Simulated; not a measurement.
# States layer by layer in 1T-IrO₂ bilayer

The density of states of 1T-IrO₂ bilayer, projected onto the atoms of each layer (PBEsol-D3(BJ), 42 × 42 k-points in the plane). Symbols along the top name the layers, the dashed line is the Fermi level. The brightest or darkest 1 % of values share one colour.

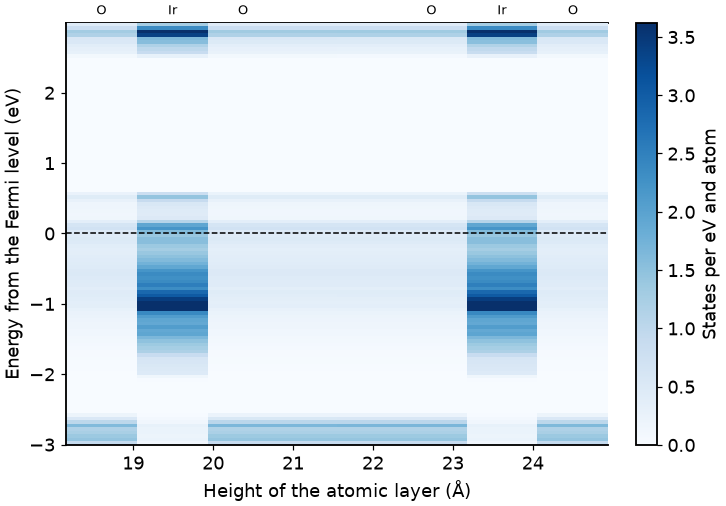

Within 1 eV of the Fermi level the Ir layers at 19.5 and 23.6 Å have the most states, 1.38 per eV and atom, and the O layers at 18.6, 20.4, 22.7 and 24.5 Å the fewest, 0.31. Spin–orbit coupling is left out. The sheet is a model: the run doesn't tell whether it can be made.

Values given without a source come from calculations.

Run time: 99 s on 4 threads of Arm Neoverse V1, shared host (SCF, bands and DOS, PBEsol-D3(BJ), IrO2, 6 atoms, k-mesh 42×42×1, cutoff 420 eV).
